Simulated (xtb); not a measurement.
# C2HFO2 (SMILES O=C1OC1F) at GFN0-xTB

Aim: the vertical singlet–triplet gap of C2HFO2 at GFN0-xTB, from 2 runs. 

The calculation is run with xtb 6.7.1.

12 further runs of the same task are left out: 12 set aside as unsound or not needed.

**1. The structure to begin with**

The species is C2HFO2 (6 atoms), meant as a singlet with charge 0. As SMILES, `O=C1OC1F`. The shape is that of a PBE0-D4/def2-TZVP optimisation.

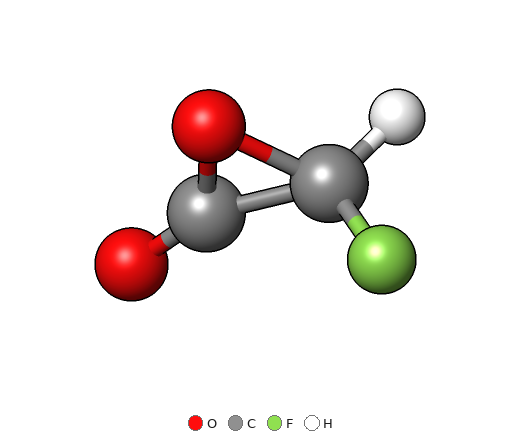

Viewed from a chosen angle; oxygen red, carbon grey, fluorine green, hydrogen white.

**2. Energy and gradient at GFN0-xTB**

The input, .CHRG:

```
0
```

The input, .UHF:

```
0
```

The input, struc.tmol:

```
$coord
     -1.200354034362     -3.626762378382      0.135493363136  o
     -0.221286929194     -1.629699809877      0.053479249327  c
      2.068116270790     -0.644396608497     -0.375677553576  o
     -0.027023083582      1.089049165622      0.127367540800  c
     -0.725654831856      2.471383825786     -1.854199273483  f
      0.185949050663      2.219483333373      1.826420299451  h
$end
```

On the command line:

```sh
$ xtb struc.tmol --json --gfn 0 --grad -P 1 > xtb.out 2> xtb.err
```

Log:

```text
* xtb version 6.7.1
[...]
          :  # basis functions                  22          :
[...]
          :  # electrons                        28          :
[...]
 Zeroth order Hamiltonian       ...        0 min,  0.000 sec ( 15.664%)
[...]
         ::                     SUMMARY                     ::
         :::::::::::::::::::::::::::::::::::::::::::::::::::::
         :: total energy             -15.128169641127 Eh    ::
         :: gradient norm              0.054303795483 Eh/a0 ::
         :: HOMO-LUMO gap              4.071715747583 eV    ::
         ::.................................................::
         :: H0 energy                -15.134797590209 Eh    ::
         :: repulsion energy           0.115242690300 Eh    ::
         :: electrostat energy        -0.058651566698 Eh    ::
         :: -> Gsolv                   0.000000000000 Eh    ::
         ::    -> Gsasa                0.000000000000 Eh    ::
         ::    -> Gshift               0.000000000000 Eh    ::
         :: dispersion energy         -0.001099349637 Eh    ::
         :: short-range corr.         -0.048863824883 Eh    ::
         :: add. restraining           0.000000000000 Eh    ::
         :: total charge               0.000000000000 e     ::
         :::::::::::::::::::::::::::::::::::::::::::::::::::::
[...]
        14        2.0000           -0.3871315             -10.5344 (HOMO)
        15                         -0.2374987              -6.4627 (LUMO)
[...]
     #   Z          covCN         q      C6AA      α(0)
     1   8 o        0.856    -0.415    21.918     6.282
     2   6 c        2.689     0.526    19.437     7.192
     3   8 o        1.697    -0.278    18.461     5.813
     4   6 c        3.531     0.285    19.097     6.472
     5   9 f        0.785    -0.205    11.335     3.878
     6   1 h        0.925     0.086     1.917     2.165
[...]
     #   Z sym  total        # sym  WBO       # sym  WBO       # sym  WBO
 ---------------------------------------------------------------------------
     1   8 o    2.112 --     2 c    1.790     3 o    0.220
     2   6 c    3.869 --     1 o    1.790     3 o    1.123     4 c    0.932
     3   8 o    2.305 --     2 c    1.123     4 c    0.877     1 o    0.220
     4   6 c    3.781 --     6 h    0.961     2 c    0.932     5 f    0.922
                             3 o    0.877
     5   9 f    1.046 --     4 c    0.922
     6   1 h    1.021 --     4 c    0.961
 ---------------------------------------------------------------------------
[...]
          | TOTAL ENERGY              -15.128169641127 Eh   |
          | GRADIENT NORM               0.054303795483 Eh/α |
          | HOMO-LUMO GAP               4.071715747583 eV   |
           -------------------------------------------------
[...]
```

Standard error:

```text
normal termination of xtb
```

Run time: 0.026 s. Hardware: 1 thread of Intel Xeon Platinum 8488C (Sapphire Rapids), shared host.

**3. The triplet**

The input, mol.coord:

```
$coord
     -1.200354034362     -3.626762378382      0.135493363136  o
     -0.221286929194     -1.629699809877      0.053479249327  c
      2.068116270790     -0.644396608497     -0.375677553576  o
     -0.027023083582      1.089049165622      0.127367540800  c
     -0.725654831856      2.471383825786     -1.854199273483  f
      0.185949050663      2.219483333373      1.826420299451  h
$end
```

On the command line:

```sh
$ xtb mol.coord --uhf 2 --grad --gfn 0 -P 1 > mol.out 2> xtb.err
```

Log:

```text
* xtb version 6.7.1
[...]
          :  # basis functions                  22          :
[...]
          :  # electrons                        28          :
[...]
 Zeroth order Hamiltonian       ...        0 min,  0.000 sec ( 14.929%)
[...]
         ::                     SUMMARY                     ::
         :::::::::::::::::::::::::::::::::::::::::::::::::::::
         :: total energy             -14.978536840737 Eh    ::
         :: gradient norm              0.155252195385 Eh/a0 ::
         :: HOMO-LUMO gap              3.015147130734 eV    ::
         ::.................................................::
         :: H0 energy                -14.985164789820 Eh    ::
         :: repulsion energy           0.115242690300 Eh    ::
         :: electrostat energy        -0.058651566698 Eh    ::
         :: -> Gsolv                   0.000000000000 Eh    ::
         ::    -> Gsasa                0.000000000000 Eh    ::
         ::    -> Gshift               0.000000000000 Eh    ::
         :: dispersion energy         -0.001099349637 Eh    ::
         :: short-range corr.         -0.048863824883 Eh    ::
         :: add. restraining           0.000000000000 Eh    ::
         :: total charge               0.000000000000 e     ::
         :::::::::::::::::::::::::::::::::::::::::::::::::::::
[...]
        15        1.0000           -0.2374987              -6.4627 (HOMO)
        16                         -0.1266941              -3.4475 (LUMO)
[...]
     #   Z          covCN         q      C6AA      α(0)
     1   8 o        0.856    -0.415    21.918     6.282
     2   6 c        2.689     0.526    19.437     7.192
     3   8 o        1.697    -0.278    18.461     5.813
     4   6 c        3.531     0.285    19.097     6.472
     5   9 f        0.785    -0.205    11.335     3.878
     6   1 h        0.925     0.086     1.917     2.165
[...]
     #   Z sym  total        # sym  WBO       # sym  WBO       # sym  WBO
 ---------------------------------------------------------------------------
     1   8 o    2.072 --     2 c    1.657     3 o    0.188     5 f    0.114
                             4 c    0.105
     2   6 c    3.464 --     1 o    1.657     3 o    0.955     4 c    0.805
     3   8 o    2.139 --     2 c    0.955     4 c    0.888     1 o    0.188
     4   6 c    3.779 --     5 f    1.023     6 h    0.957     3 o    0.888
                             2 c    0.805     1 o    0.105
     5   9 f    1.295 --     4 c    1.023     1 o    0.114
     6   1 h    1.023 --     4 c    0.957
 ---------------------------------------------------------------------------
[...]
          | TOTAL ENERGY              -14.978536840737 Eh   |
          | GRADIENT NORM               0.155252195385 Eh/α |
          | HOMO-LUMO GAP               3.015147130734 eV   |
           -------------------------------------------------
[...]
```

Standard error:

```text
normal termination of xtb
```

Run time: 0.026 s. Hardware: 1 thread of Intel Xeon Platinum 8488C (Sapphire Rapids), shared host.

**4. What came out**

At GFN0-xTB:

| quantity | value |
| --- | --- |
| singlet: total energy | -15.12817 Eh |
| singlet: dipole moment | 2.24 D |
| singlet: HOMO energy | -10.53 eV |
| singlet: LUMO energy | -6.46 eV |
| singlet: HOMO–LUMO gap | 4.07 eV |
| singlet: dispersion energy | -2.89 kJ/mol |
| singlet: largest force on an atom | 1.925 eV/Å |
| singlet: mean polarisability (D4 model) | 31.8 bohr³ |
| triplet: total energy | -14.97854 Eh |
| triplet: dipole moment | 3.67 D |
| triplet: HOMO energy (partly filled) | -6.46 eV |
| triplet: LUMO energy | -3.45 eV |
| triplet: dispersion energy | -2.89 kJ/mol |
| triplet: largest force on an atom | 6.323 eV/Å |
| triplet: mean polarisability (D4 model) | 31.8 bohr³ |
| vertical energy of the triplet above the singlet | 4.072 eV |

The method runs without spin polarisation, so open shells lack the exchange term that lowers high spin: such gaps come out too high and can have the wrong sign. The largest force (singlet) is 1.92 eV/Å: the shape isn't a stationary point for this species at this level. At this shape the triplet lies 4.07 eV (393 kJ/mol) above the singlet.
